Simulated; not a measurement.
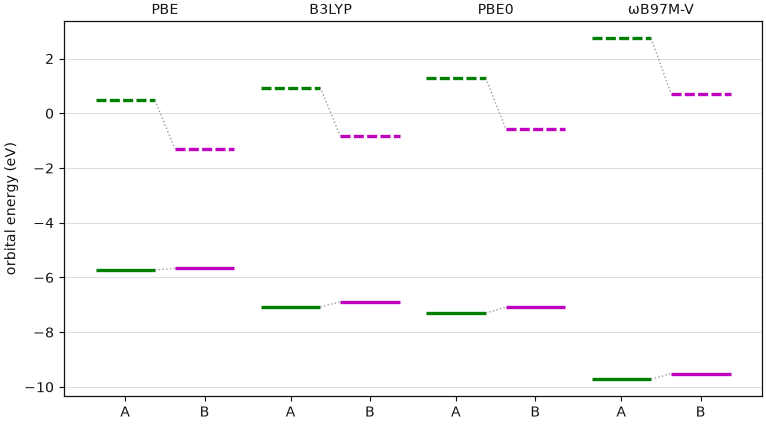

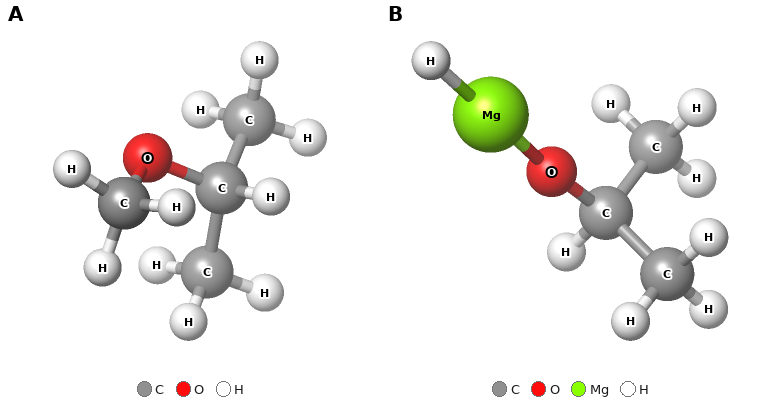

One change: A, C₄H₁₀O (SMILES COC(C)C), becomes B, C₃H₈MgO (SMILES CC(C)[O][MgH]). CH₃ on O is replaced by MgH. HOMO (solid) and LUMO (dashed) computed in def2-TZVPP at PBE0-D4/def2-TZVP geometries, both minima by their frequencies, gas phase. Empty levels above zero depend strongly on the basis.

What does the change do to HOMO and LUMO?

Answer. PBE: the HOMO rises by 0.07 eV, the LUMO falls by 1.76 eV, and the separation goes from 6.20 to 4.37 eV. B3LYP: the HOMO rises by 0.19 eV, the LUMO falls by 1.78 eV, and the separation goes from 8.02 to 6.05 eV. PBE0: the HOMO rises by 0.21 eV, the LUMO falls by 1.84 eV, and the separation goes from 8.58 to 6.53 eV. ωB97M-V: the HOMO rises by 0.20 eV, the LUMO falls by 2.02 eV, and the separation goes from 12.45 to 10.24 eV.

Do the functionals agree on the effect?

Answer. They agree on the direction for both levels; the HOMO shift lies between 0.07 and 0.21 eV and the LUMO shift between −2.02 and −1.76 eV, while the separations themselves differ by up to 6.3 eV between functionals.

Note: one conformer of each flexible molecule.
